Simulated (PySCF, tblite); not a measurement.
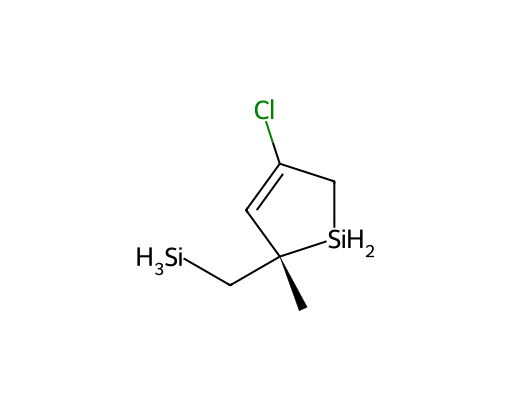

A structural formula.

> Write the SMILES.

C[C@@]1(C[SiH3])C=C(Cl)C[SiH2]1

> What is the molecular formula?

C6H13ClSi2.

> An optimisation with GFN2-xTB gave a structure of which point group?

C1.

The parts below concern this one geometry. Atoms keep their numbers from picture to picture. Computed geometry: GFN2-xTB optimisation. A GFN2-xTB frequency run at this geometry shows a minimum.

## Dipole moment

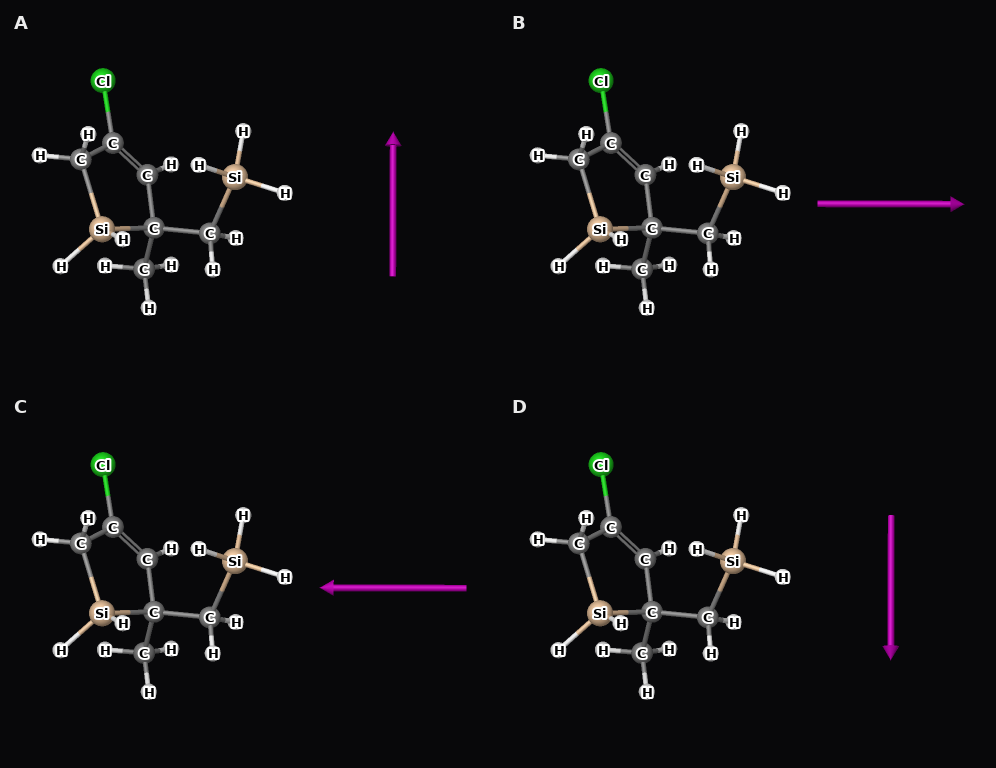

The same molecule four times, each with an arrow. A GFN2-xTB frequency run at this geometry shows a minimum. Level of theory: PBE0/pcSseg-1, gas phase (PySCF 2.14.0).

> Which arrow points along the dipole moment, from the negative to the positive end?

D. The dipole moment is 1.98 D.

## Bond orders

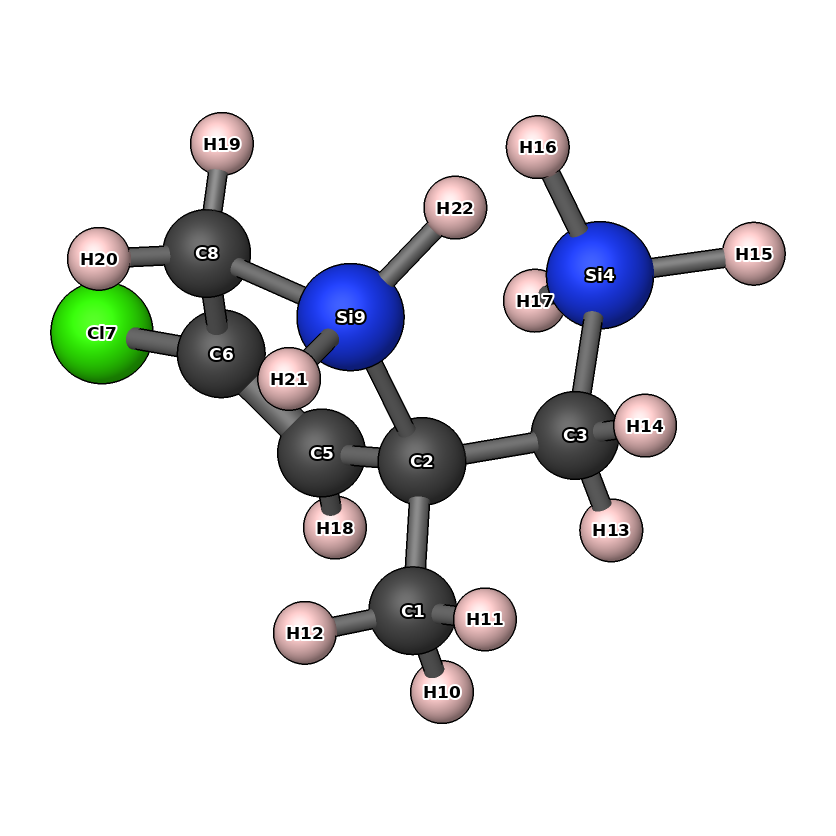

The thickness of each stick grows with its Mayer bond order. A GFN2-xTB frequency run at this geometry shows a minimum. Level of theory: PBE0/pcSseg-1 (PySCF 2.14.0).

> Which bond between heavy atoms has the highest Mayer bond order?

C5–C6, 1.77, at a length of 1.322 Å.

List the Mayer bond orders of C1–C2, C2–C3, C2–C5, C2–Si9, C3–Si4, C5–C6, C6–Cl7, C6–C8, C8–Si9 (bonds between heavy atoms, one of each equivalent set).

```json
{"bond": "C1–C2", "Mayer order": "1.02", "length (Å)": "1.533"}
{"bond": "C2–C3", "Mayer order": "0.98", "length (Å)": "1.536"}
{"bond": "C2–C5", "Mayer order": "0.98", "length (Å)": "1.504"}
{"bond": "C2–Si9", "Mayer order": "0.83", "length (Å)": "1.924"}
{"bond": "C3–Si4", "Mayer order": "0.92", "length (Å)": "1.903"}
{"bond": "C5–C6", "Mayer order": "1.77", "length (Å)": "1.322"}
{"bond": "C6–Cl7", "Mayer order": "1.07", "length (Å)": "1.737"}
{"bond": "C6–C8", "Mayer order": "1.03", "length (Å)": "1.493"}
{"bond": "C8–Si9", "Mayer order": "0.88", "length (Å)": "1.906"}
```

## Quadrupole coupling

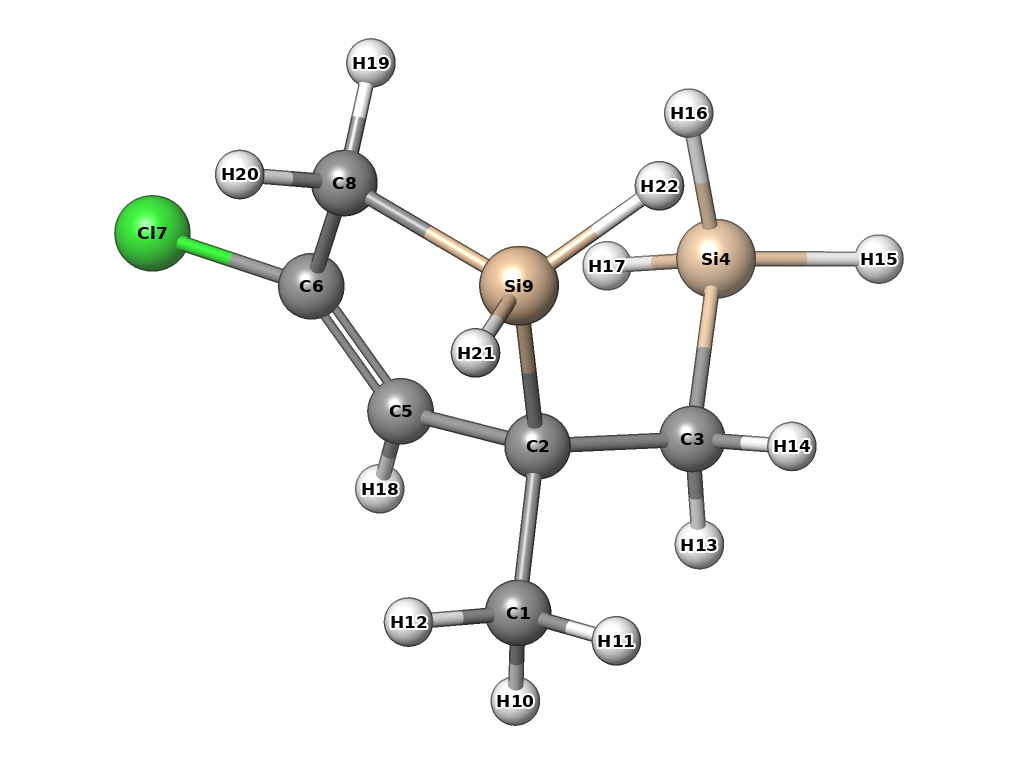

A GFN2-xTB frequency run at this geometry shows a minimum. Electric field gradients from the ground-state density, PBE0/pcSseg-1 (PySCF 2.14.0), non-relativistic apart from any core potentials.

Give the largest field-gradient component, the quadrupole coupling constant and the asymmetry for 35Cl at Cl7 (Q = −81.7 mb), 2H at H10 (Q = 2.86 mb), 2H at H11 (Q = 2.86 mb), 2H at H12 (Q = 2.86 mb), 2H at H13 (Q = 2.86 mb).

```json
{"atom": "Cl7", "V_zz (a.u.)": "3.761", "e²qQ/h (MHz)": "−72.2", "η": "0.11"}
{"atom": "H10", "V_zz (a.u.)": "0.310", "e²qQ/h (MHz)": "0.208", "η": "0.02"}
{"atom": "H11", "V_zz (a.u.)": "0.313", "e²qQ/h (MHz)": "0.211", "η": "0.02"}
{"atom": "H12", "V_zz (a.u.)": "0.312", "e²qQ/h (MHz)": "0.210", "η": "0.03"}
{"atom": "H13", "V_zz (a.u.)": "0.304", "e²qQ/h (MHz)": "0.204", "η": "0.03"}
```

The geometry is semi-empirical. Around Si such bond lengths and angles can be off by a tenth of an ångström or more and by several degrees, and values that hang on the shape move with them.

Wall time with 22 atoms in the input: PBE0/pcSseg-1 NMR shielding in PySCF, 67 s, on one thread of Arm Neoverse V1. The hosts were shared with other jobs, which can slow a run.
